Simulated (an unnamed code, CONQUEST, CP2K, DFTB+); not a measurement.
# Running rutile SnO2, size series (48 atoms) with CONQUEST

Wanted: CONQUEST inputs and outputs for rutile SnO2, size series (48 atoms), checked against a plane-wave reference.

Main program and level: CONQUEST 1.3; the method is named at each step.

## (1) The starting structure

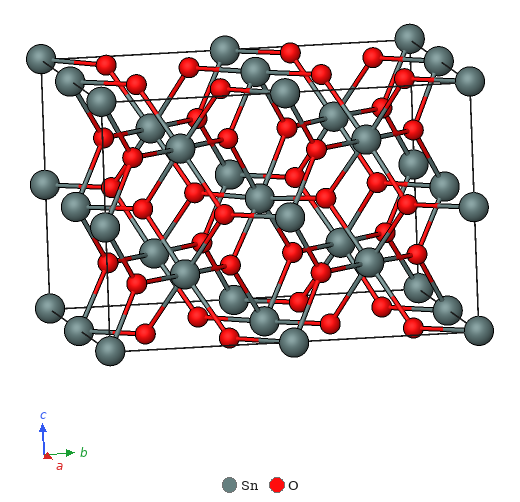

Start, viewed slightly off an axis; tin teal, oxygen red. Bonds to atoms that aren't drawn are left out. Some periodic images of atoms are drawn too.

The cell holds 48 atoms: 16 Sn and 32 O. Its edges and angles: a = 9.474 Å, b = 9.474 Å, c = 6.372 Å, α = 90.0°, β = 90.0°, γ = 90.0°. It derives from SnO2 (rutile), repeated 2×2×2. Rutile SnO2 (cell 4.737, 4.737, 3.186, 90, 90, 90), 2 x 2 x 2 conventional cells; ideal positions. Then every atom was moved at random, 0.02 Å r.m.s. a Cartesian component.

The yardstick, on the same geometry:

```
method                                           : Kohn-Sham DFT, PBE, PAW, plane waves (unnamed code); cutoff 420 eV, Γ point, fermi-dirac smearing of 0.05 eV; PAW set soft_2
r.m.s. force component                           : 0.4482 eV/Å
longest force                                    : 1.769 eV/Å
pressure                                         : 11.61 GPa
gap (highest filled to lowest empty level) : 1.223 eV
SCF cycles                                       : 8
time                                             : 11 s on 4 threads of Intel Xeon Platinum 8259CL at 2.50GHz (Skylake/Cascade Lake), shared host
CPU time                                         : 26 s
```

## (2) PBE, grid 120 Ha

Method: Kohn-Sham DFT, PBE, norm-conserving pseudopotentials, pseudo-atomic orbitals (double zeta with polarisation), diagonalisation.

The .ion files beside the input carry potential, basis and functional.

Input file Conquest_input:

```
IO.Title cell
IO.Coordinates coords.dat
IO.FractionalAtomicCoords T
IO.Iprint 1
General.NumberOfSpecies 2
AtomMove.TypeOfRun static
AtomMove.CalcStress T
Grid.GridCutoff 120
DM.SolutionMethod diagon
SC.MaxIters 100
SC.LinearMixingFactor 0.3
minE.SCTolerance 1e-06
Diag.kT 0.001837
Diag.MPMesh T
Diag.GammaCentred T
Diag.MPMeshX 1
Diag.MPMeshY 1
Diag.MPMeshZ 1
%block ChemicalSpeciesLabel
1 118.710 Sn
2 15.999 O
%endblock
```

Input file coords.dat:

```
17.903265 0.000000 0.000000
0.000000 17.903265 0.000000
0.000000 0.000000 12.041335
48
0.00155 0.00011 0.00388 1 T T T
0.24809 0.24810 0.24659 1 T T T
0.15529 0.15121 0.99358 2 T T T
0.34509 0.34524 0.00030 2 T T T
0.09774 0.40242 0.25051 2 T T T
0.40428 0.09738 0.24805 2 T T T
0.00398 0.99774 0.50048 1 T T T
0.25077 0.25039 0.74845 1 T T T
0.15374 0.15376 0.50229 2 T T T
0.34883 0.34765 0.49901 2 T T T
0.09854 0.40109 0.74960 2 T T T
0.40224 0.09786 0.74834 2 T T T
0.00029 0.49883 0.99726 1 T T T
0.25273 0.75315 0.24926 1 T T T
0.15397 0.65128 0.00191 2 T T T
0.34628 0.84384 0.99995 2 T T T
0.09572 0.89981 0.25053 2 T T T
0.40571 0.59808 0.24888 2 T T T
0.99760 0.50064 0.49917 1 T T T
0.24899 0.74774 0.75433 1 T T T
0.15563 0.65179 0.50247 2 T T T
0.34658 0.84313 0.49912 2 T T T
0.09790 0.90280 0.75070 2 T T T
0.40469 0.59519 0.74855 2 T T T
0.50001 0.99727 0.99940 1 T T T
0.75214 0.24973 0.24896 1 T T T
0.65348 0.15198 0.00088 2 T T T
0.84543 0.34856 0.00129 2 T T T
0.59399 0.39859 0.24670 2 T T T
0.90425 0.09381 0.24953 2 T T T
0.49872 0.00107 0.49626 1 T T T
0.75047 0.24928 0.75274 1 T T T
0.65461 0.15704 0.50188 2 T T T
0.84478 0.34709 0.49704 2 T T T
0.59823 0.40303 0.75472 2 T T T
0.90344 0.09521 0.75544 2 T T T
0.50167 0.50006 0.99742 1 T T T
0.74826 0.75011 0.25478 1 T T T
0.65541 0.65330 0.00066 2 T T T
0.84853 0.84745 0.00144 2 T T T
0.59671 0.90406 0.24912 2 T T T
0.90467 0.59404 0.25364 2 T T T
0.49916 0.49976 0.49009 1 T T T
0.75112 0.75349 0.74791 1 T T T
0.65329 0.65400 0.50418 2 T T T
0.84375 0.84396 0.49590 2 T T T
0.59639 0.90636 0.74757 2 T T T
0.90378 0.59357 0.74804 2 T T T
```

Run with:

```bash
OMP_NUM_THREADS=1 mpirun -np 2 Conquest > output.txt
```

Numbers of over 12 decimals in the logs are rounded to 6 here.

Conquest_out:

```text
      Simulation cell dimensions:    17.9033 a0 x    17.9033 a0 x    12.0413 a0
        This calculation includes non-local pseudopotentials,
         with a maximum core radius of      7.58370955
    Job title: cell
    Job to be run: static calculation
    Ground state search:
      Support functions represented with PAO basis
      1:1 PAO to SF mapping
      Non-spin-polarised electrons
      Solving for the K matrix using diagonalisation
      Using Fermi-Dirac smearing
    Integration grid size:     96 x   96 x   60
    Integration grid spacing:  0.186 a0 x 0.186 a0 x 0.201 a0
    Number of species:  2
    --------------------------------------------------------
    |   #  mass (au)  Charge (e)  SF Rad (a0)  NSF  Label  |
    --------------------------------------------------------
    |   1    118.710      14.000        7.827   18  Sn     |
    |   2     15.999       6.000        5.218   13  O      |
    --------------------------------------------------------
          SCF tolerance:                 0.00000100
          SCF iterations:               100
    The calculation will be performed on     2 processes
    The calculation will be performed on     1 thread
    Using the default matrix multiplication kernel
    The functional used will be GGA PBE96
    set_atom_dens: In set_atomic_density, electrons :     416.000000000000
    PulayMixSC: Starting Pulay mixing, A_up =  0.300 A_dn =  0.300
    PulayMixSC: Spin non-polarised calculation.
          Harris-Foulkes Energy            :     -1791.264825 Ha
    PulayMixSC: Pulay iteration     1 residual:              0.25440E-02
          Harris-Foulkes Energy            :     -1789.576195 Ha
    PulayMixSC: Pulay iteration     2 residual:              0.71949E-03
          Harris-Foulkes Energy            :     -1789.476401 Ha
    PulayMixSC: Pulay iteration     3 residual:              0.46727E-03
          Harris-Foulkes Energy            :     -1789.458825 Ha
          Free Energy (E-TS)               :     -1789.458829 Ha
    PulayMixSC: Pulay iteration     4 residual:              0.49410E-04
          Harris-Foulkes Energy            :     -1789.458606 Ha
          Free Energy (E-TS)               :     -1789.458612 Ha
    PulayMixSC: Pulay iteration     5 residual:              0.19690E-04
          Harris-Foulkes Energy            :     -1789.458361 Ha
          Free Energy (E-TS)               :     -1789.458366 Ha
    PulayMixSC: Pulay iteration     6 residual:              0.45908E-05
          Harris-Foulkes Energy            :     -1789.458358 Ha
          Free Energy (E-TS)               :     -1789.458363 Ha
    PulayMixSC: Pulay iteration     7 residual:              0.24920E-05
          Harris-Foulkes Energy            :     -1789.458357 Ha
          Free Energy (E-TS)               :     -1789.458362 Ha
    PulayMixSC: Pulay iteration     8 residual:              0.11545E-05
          Harris-Foulkes Energy            :     -1789.458358 Ha
          Free Energy (E-TS)               :     -1789.458363 Ha
    PulayMixSC: Pulay iteration     9 residual:              0.26542E-06
    PulayMixSC: Reached SCF tolerance of  0.26542E-06 after      9 iterations
      | Number of electrons      =       416.000164
      | GS Energy as E-(1/2)TS   =     -1789.458361 Ha
      | Free Energy as E-TS      =     -1789.458363 Ha
      |* Harris-Foulkes energy   =     -1789.458358 Ha
      |* DFT total energy        =     -1789.458358 Ha
    force: Forces on atoms (Ha/a0)
    force:  Atom   X              Y              Z
    force:     1  -0.0019415331  -0.0027205912  -0.0148715027
    force:     2   0.0048309935   0.0076491982   0.0092595478
    force:     3  -0.0079394906  -0.0089458008   0.0117946176
    force:     4   0.0105827106   0.0115681964  -0.0008160512
    force:     5   0.0009023873  -0.0036102850  -0.0024029264
    force:     6  -0.0083349105   0.0033032692  -0.0021958386
    force:     7  -0.0149913114   0.0051605442   0.0090377181
    force:     8   0.0080885068   0.0076877478  -0.0023246498
    force:     9  -0.0068887807  -0.0085793191  -0.0106121852
    force:    10  -0.0049643864  -0.0052305149  -0.0051116182
    force:    11  -0.0051311695   0.0033706770  -0.0033412654
    force:    12   0.0019739516  -0.0044597156   0.0022234916
    force:    13   0.0043227912  -0.0001956446   0.0114928378
    force:    14  -0.0107309564  -0.0236668645   0.0123550628
    force:    15  -0.0052265052  -0.0023177052   0.0044153917
    force:    16   0.0136702837   0.0140596543  -0.0030256038
    force:    17   0.0064122993  -0.0012235290   0.0006497326
    force:    18  -0.0080857101   0.0104818329  -0.0112381338
    force:    19   0.0182538936  -0.0099197117   0.0026931072
    force:    20   0.0028784485  -0.0080726779  -0.0188114528
    force:    21  -0.0061740731  -0.0043287652  -0.0073858446
    force:    22   0.0139640420   0.0145277672   0.0088893364
    force:    23   0.0041591390  -0.0064496094   0.0025624264
    force:    24  -0.0066104761   0.0077099827  -0.0025454064
[...]
force:    41   0.0049491563  -0.0068507733   0.0017795704
    force:    42  -0.0152075804   0.0152501477  -0.0151224673
    force:    43   0.0103632134  -0.0048553348   0.0375643059
    force:    44   0.0000167032  -0.0101122831   0.0219569936
    force:    45  -0.0109843959  -0.0112592729  -0.0051720354
    force:    46   0.0239103583   0.0236078480   0.0102671076
    force:    47   0.0082942651  -0.0081498061  -0.0006066468
    force:    48  -0.0144320213   0.0151740249   0.0063458072
    force: Maximum force :        0.03756431(Ha/a0) on atom        43 in z direction
    force: Force Residual:        0.01675869 Ha/a0
    force: Total stress:        -13.67966088   -13.62591769   -27.67910358 GPa
    force: Average pressure:     18.32822738 GPa
    get_E_and_F: Change in energy during last step of electronic optimisation: -0.89331E-06
```

Banners, paths, timers and routine set-up lines are dropped from the logs unmarked, and long logs keep their key lines alone; longer cuts are marked.

Compared with the plane-wave run:

```
r.m.s. force component                           : 0.4975 eV/Å
r.m.s. difference of force components            : 58.25 meV/Å
longest difference of force vectors              : 255 meV/Å
force difference over r.m.s. force               : 13 %
slope of forces against the reference's          : 1.108
correlation of force components                  : 0.9979
gap (highest filled to lowest empty level) : 0.9725 eV
gap difference                                   : -0.2503 eV
pressure                                         : 18.33 GPa
pressure difference                              : 6.717 GPa
```

This run lies far from the reference in forces at the same functional.

Length of the force difference by element (eV/Å):

```tsv
element	atoms	mean	most
O	32	0.087	0.19
Sn	16	0.097	0.26
```

Levels nearest the highest filled one (eV from it): -0.84, -0.84, -0.83, -0.78, -0.77, -0.77, -0.73, -0.65, -0.63, -0.60, -0.57, 0.00, 0.97, 4.13, 4.15, 4.17, 4.22, 4.53, 4.57, 4.68, 4.74, 5.82, 6.00, 6.05.

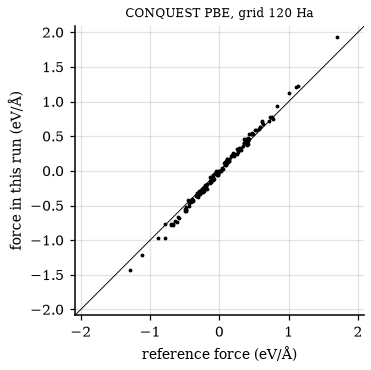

Force components against those of the reference; the line marks equality.

Local excerpt of 13 atoms (numbers count through the whole input) about O34, picked at random; x, y, z are measured from there.

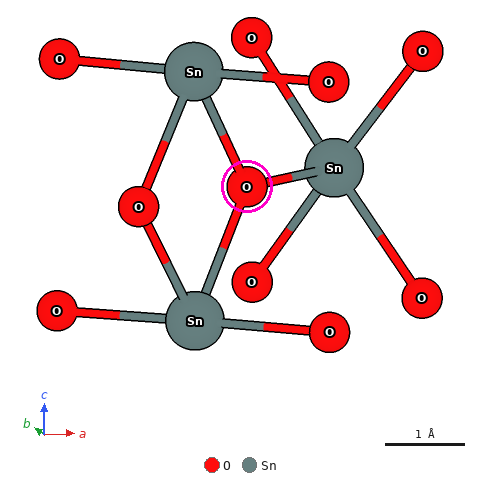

The atoms of the table, within 3.0 Å (arrows a, b, c point along x, y, z); some may hide others; the central atom is ringed.

```tsv
atom	x	y	z	distance (Å)	bonds	Fx	Fy	Fz (eV/Å)
O34	0.00	0.00	0.00	0.00	3	0.43	0.32	0.46
Sn26	-0.88	-0.92	-1.58	2.03	6	-0.29	-0.22	0.21
Sn19	1.45	1.45	0.01	2.05	6	0.94	-0.51	0.14
Sn32	-0.89	-0.93	1.63	2.08	6	-0.01	0.14	-0.36
O33	-1.80	-1.80	0.03	2.55	3	-0.72	-0.77	-0.31
O42	0.57	2.34	-1.55	2.86	3	-0.78	0.78	-0.78
O48	0.56	2.34	1.60	2.89	3	-0.74	0.78	0.33
O29	-2.38	0.49	-1.60	2.90	3	0.30	-0.03	-0.03
O35	-2.34	0.53	1.64	2.90	3	0.13	-0.14	-0.96
O5	2.40	0.52	-1.57	2.91	3	0.05	-0.19	-0.12
O30	0.56	-2.40	-1.58	2.93	3	-0.31	0.37	0.53
O11	2.40	0.51	1.61	2.94	3	-0.26	0.17	-0.17
O36	0.56	-2.39	1.65	2.95	3	-0.13	0.09	-0.67
```

Forces lie 13 % from the reference's.

## (3) PBE, grid 60 Ha

Method: Kohn-Sham DFT, PBE, norm-conserving pseudopotentials, pseudo-atomic orbitals (double zeta with polarisation), diagonalisation.

Conquest_input, as its differences from that of step 2:

```diff
@@ -7,3 +7,3 @@
 AtomMove.CalcStress T
-Grid.GridCutoff 120
+Grid.GridCutoff 60
 DM.SolutionMethod diagon
```

coords.dat is that of step 2.

Conquest_out:

```text
      Simulation cell dimensions:    17.9033 a0 x    17.9033 a0 x    12.0413 a0
        This calculation includes non-local pseudopotentials,
         with a maximum core radius of      7.58370955
    Job title: cell
    Job to be run: static calculation
    Ground state search:
      Support functions represented with PAO basis
      1:1 PAO to SF mapping
      Non-spin-polarised electrons
      Solving for the K matrix using diagonalisation
      Using Fermi-Dirac smearing
    Integration grid size:     64 x   64 x   48
[... lines left out ...]
    The functional used will be GGA PBE96
[... lines left out ...]
          Free Energy (E-TS)               :     -1789.571382 Ha
[... lines left out ...]
          Free Energy (E-TS)               :     -1789.571129 Ha
[... lines left out ...]
          Free Energy (E-TS)               :     -1789.570883 Ha
[... lines left out ...]
          Free Energy (E-TS)               :     -1789.570880 Ha
[... lines left out ...]
          Free Energy (E-TS)               :     -1789.570879 Ha
    PulayMixSC: Pulay iteration     8 residual:              0.10939E-05
          Harris-Foulkes Energy            :     -1789.570873 Ha
          Free Energy (E-TS)               :     -1789.570879 Ha
    PulayMixSC: Pulay iteration     9 residual:              0.24545E-06
    PulayMixSC: Reached SCF tolerance of  0.24545E-06 after      9 iterations
      | Number of electrons      =       416.000089
      | GS Energy as E-(1/2)TS   =     -1789.570876 Ha
      | Free Energy as E-TS      =     -1789.570879 Ha
      |* Harris-Foulkes energy   =     -1789.570873 Ha
      |* DFT total energy        =     -1789.570873 Ha
    force: Forces on atoms (Ha/a0)
    force:  Atom   X              Y              Z
    force:     1  -0.0014340740  -0.0028442680  -0.0146073508
    force:     2   0.0055729826   0.0092879114   0.0086856618
    force:     3  -0.0031199045  -0.0043283985   0.0009499094
[...]
force:    47  -0.0018172570  -0.0071582559  -0.0073986312
    force:    48  -0.0091196340   0.0146696485   0.0018917080
    force: Maximum force :        0.03636382(Ha/a0) on atom        43 in z direction
    force: Force Residual:        0.01590395 Ha/a0
    force: Total stress:        -18.81663387   -18.39113284   -27.64311032 GPa
    force: Average pressure:     21.61695901 GPa
    get_E_and_F: Change in energy during last step of electronic optimisation:  0.15148E-06
```

Compared with the plane-wave run:

```
r.m.s. force component                           : 0.4722 eV/Å
r.m.s. difference of force components            : 252.1 meV/Å
longest difference of force vectors              : 1283 meV/Å
force difference over r.m.s. force               : 56.25 %
slope of forces against the reference's          : 0.8968
correlation of force components                  : 0.8513
gap (highest filled to lowest empty level) : 0.9573 eV
gap difference                                   : -0.2655 eV
pressure                                         : 21.62 GPa
pressure difference                              : 10.01 GPa
energy less the same-level run's                 : -63.79 meV/atom
r.m.s. force difference from the same-level run  : 271.9 meV/Å
```

This is a coarse setting, run to see what it loses.

Against the first run (13 %), the force difference from the reference is 56 %: the grid matters here.

The difference per atom is largest on O (0.47 eV/Å on average, against 0.11 on Sn). The forces add up to 1.7 eV/Å instead of zero, usually a sign of too coarse a grid.

## (4) All runs compared

Differences are against the plane-wave reference, forces as r.m.s. over components; share is that over the reference's r.m.s. force, slope the least-squares factor from reference forces to these. Total energies of different programs have different zeros and aren't compared.

```tsv
run	Δ force, r.m.s. (meV/Å)	share (%)	slope	Δ pressure (GPa)	Δ gap (eV)	cores	CPU time	memory (GiB)
reference	-	-	-	-	-	4	26 s	0.84
CONQUEST PBE, grid 120 Ha	58.3	13.0	1.108	6.72	-0.250	2	-	-
CONQUEST PBE, grid 60 Ha (coarse)	252	56.3	0.897	10.0	-0.266	2	-	-
```

Rows marked coarse were listed beforehand as settings not expected to be converged; some can still land near the reference.

CPU time is summed over cores on a shared host, where runs went side by side, so it is rough.

Within one program, basis, potentials and functional, energies share a zero. Each run against its twin at the usual cutoff or grid and solver:

```tsv
run	twin	Δ energy (meV/atom)	Δ force, r.m.s. (meV/Å)
CONQUEST PBE, grid 60 Ha	grid 120 Ha	-63.8	272
```

A second geometry, displaced anew (every atom was moved at random, 0.08 Å r.m.s. a Cartesian component), gives an energy difference that all programs can be tested on. The reference puts it at 136.2 meV/atom.

```tsv
run	energy less the first geometry's (meV/atom)	error (meV/atom)	force share at the second geometry (%)
CONQUEST PBE, grid 120 Ha	148.5	12.4	12.1
CONQUEST PBE, grid 60 Ha	122.8	-13.4	27.3
```

## (5) Summary of results

- nearest in forces: CONQUEST PBE, grid 120 Ha, 13 %

What this shows: The PBE run in local orbitals, coarse settings apart, differs by 13 % (CONQUEST PBE, grid 120 Ha); basis, grid and potentials can all enter. Runs with settings chosen to be coarse differ by 56 % (CONQUEST PBE, grid 60 Ha), their programs' other errors included. CONQUEST PBE, grid 120 Ha stiffens the forces by a factor of 1.11 while following their directions (correlation 0.998). At the same functional, gaps differ from the reference's 1.22 eV by between -0.27 and -0.25 eV. These are spacings on the run's k-points, which needn't hold the band edges. In pressure, CONQUEST PBE, grid 60 Ha misses by +10.0 GPa, at the same functional. The energy difference between the two geometries, 136 meV/atom in the reference, is met best by CONQUEST PBE, grid 120 Ha (+12.4) and worst by CONQUEST PBE, grid 60 Ha (coarse) (-13.4). The reference's stress is far from hydrostatic: its diagonal is 8.6, 8.6, 17.6 GPa, compression counted positive. The reference's pressure of 12 GPa says that the cell would expand at this level of theory. The electronic-structure runs sample only Γ, in a cell whose shortest periodic width is 6 Å.

[Also dropped from logs without a mark: logging warnings of Python, and SIESTA's first energy breakdown and zero terms.]

[Logs are printed without paths, hosts, clocks, repeated set-up lines and the standing remarks that a program may print on its own settings, such as how far it seeks lower states.]

[Hosts, paths, dates, database ids (printed as entryN), source tags and the programs' standing remarks are cut or masked in the printed files.]
